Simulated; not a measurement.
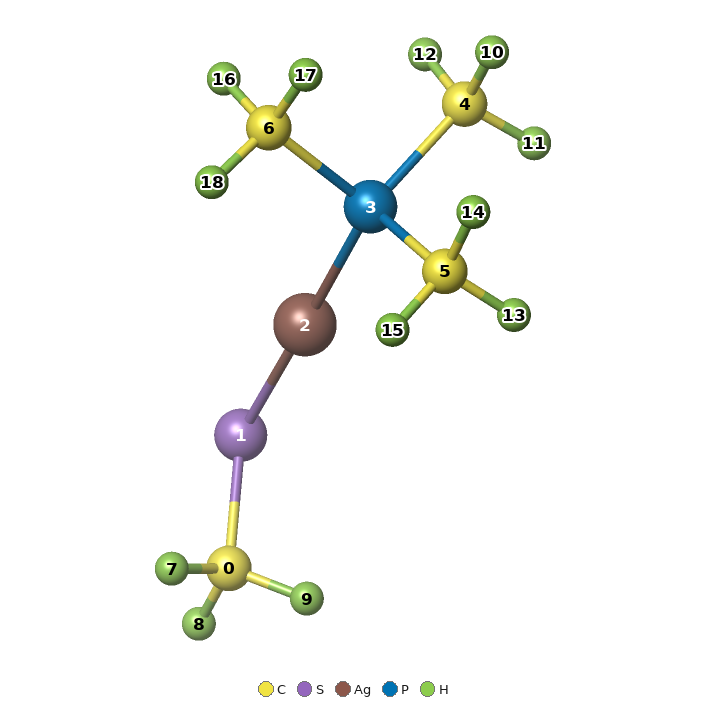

The structure as it stands in the input. Atoms are numbered from 0, in the order of the input.

Input file:

```yaml
crystal:
  periodic: [false, false, false]
  atoms:
    - {symbol: C, position_ang: [-2.618113, 3.554543, 0.604899]}
    - {symbol: S, position_ang: [-0.913965, 3.446943, 1.236411]}
    - {symbol: Ag, position_ang: [-0.170064, 1.353536, 0.569461]}
    - {symbol: P, position_ang: [0.675039, -0.742300, -0.067699]}
    - {symbol: C, position_ang: [2.435351, -0.757665, -0.529051]}
    - {symbol: C, position_ang: [-0.135495, -1.493019, -1.513965]}
    - {symbol: C, position_ang: [0.569081, -2.055173, 1.188203]}
    - {symbol: H, position_ang: [-3.260842, 2.785544, 1.034818]}
    - {symbol: H, position_ang: [-3.014643, 4.529678, 0.894243]}
    - {symbol: H, position_ang: [-2.654719, 3.482312, -0.482642]}
    - {symbol: H, position_ang: [2.761799, -1.759849, -0.818137]}
    - {symbol: H, position_ang: [2.597730, -0.070425, -1.360705]}
    - {symbol: H, position_ang: [3.034692, -0.413017, 0.315061]}
    - {symbol: H, position_ang: [-0.039716, -0.824585, -2.370905]}
    - {symbol: H, position_ang: [0.307999, -2.461281, -1.759426]}
    - {symbol: H, position_ang: [-1.198330, -1.626391, -1.306320]}
    - {symbol: H, position_ang: [1.115988, -1.747472, 2.080768]}
    - {symbol: H, position_ang: [0.982952, -2.996149, 0.816866]}
    - {symbol: H, position_ang: [-0.474745, -2.205221, 1.468141]}
basis:
  gaussian: {orbitals: def2-SVP}
hamiltonian: {xc: {name: r2SCAN}}
md: {timestep: 1 fs, n_steps: 20, ensemble: nvt_nose_hoover, temperature: 1000, initial_velocities: maxwell_boltzmann, seed: 116}
```

It was started with:

```sh
dft run in.yaml --threads 4 --pin off --events-out ev --progress --plain --max-ram 41984MiB --backend cuda --devices 0, --max-vram 37GiB
```

What the program printed (its end):

```
mean field -28455.60229508 eV, -1045.7240964444 hartree, gradient 8.9e-6 eV, S^2 0.000000; 1 other end points of the search recorded, 0 dependent functions left out
the calculation of the forces begins
reference -28455.60231444 eV, -1045.7240971557 hartree; 43, 43 occupied and 140, 140 virtual orbitals, 2022 factors
md step    20: t =    20.00 fs  T =   543.2 K  F+E_penalty+E_count = -28455.60229508 eV  E_kin = 1.193533 eV  conserved = -28454.42632512 eV  (33 SCF iters)
Total energy: -28455.60231444 eV, -1045.7240971557 hartree
Atom 0 at    -2.532070     3.324517     0.463408 Å, force    -0.412629    -0.987978     2.639614 eV/Å
Atom 1 at    -0.854286     3.461187     1.354110 Å, force    -1.240420     0.055262    -0.352834 eV/Å
Atom 2 at    -0.190995     1.404480     0.569317 Å, force     0.548755    -0.555801    -0.170586 eV/Å
Atom 3 at     0.683513    -0.710667    -0.141295 Å, force    -0.680490    -0.569305     0.204774 eV/Å
Atom 4 at     2.523056    -0.713372    -0.526923 Å, force    -2.066011    -2.059672     1.589207 eV/Å
Atom 5 at    -0.207407    -1.712498    -1.424002 Å, force    -1.670465    -0.231914    -1.802799 eV/Å
Atom 6 at     0.511551    -2.056351     1.151075 Å, force    -0.178166     0.848109    -1.293283 eV/Å
Atom 7 at    -3.167549     2.439074     0.775690 Å, force     0.789945     0.572241     0.048516 eV/Å
Atom 8 at    -3.186016     4.175719     0.640491 Å, force     0.129098     0.662563     0.127628 eV/Å
Atom 9 at    -2.365323     3.203728    -0.553483 Å, force     0.361522    -0.000819    -2.456752 eV/Å
Atom 10 at     2.782085    -1.507736    -1.175319 Å, force     0.026554    -1.288646    -1.388323 eV/Å
Atom 11 at     2.770790     0.179228    -1.005733 Å, force     1.005325     2.047929    -0.235171 eV/Å
Atom 12 at     2.975180    -1.087194     0.405268 Å, force     0.451306     1.170216     0.173565 eV/Å
Atom 13 at    -0.247717    -1.232833    -2.495950 Å, force     0.637814    -0.981831     1.710356 eV/Å
Atom 14 at     0.154504    -2.808698    -1.403475 Å, force    -0.257901     1.516300    -0.410172 eV/Å
Atom 15 at    -1.354053    -1.773296    -1.209212 Å, force     1.805796     0.230644     0.202317 eV/Å
Atom 16 at     0.820405    -1.681485     2.095642 Å, force     0.717104     0.145796     1.256350 eV/Å
Atom 17 at     1.061968    -2.903635     0.764495 Å, force     0.517176    -0.607580     0.231977 eV/Å
Atom 18 at    -0.532711    -2.344049     1.237823 Å, force    -0.484312     0.034487    -0.074384 eV/Å
Dipole moment:     0.397424    -1.633198    -0.656642 e Å
```

The run converged.

Timing: the calculation behind this (19 atoms in its input) took 53 s on one NVIDIA H100 GPU, with 4 threads of AMD EPYC 7R13. The host and GPU were shared, so the time is rough. The program was a development build.
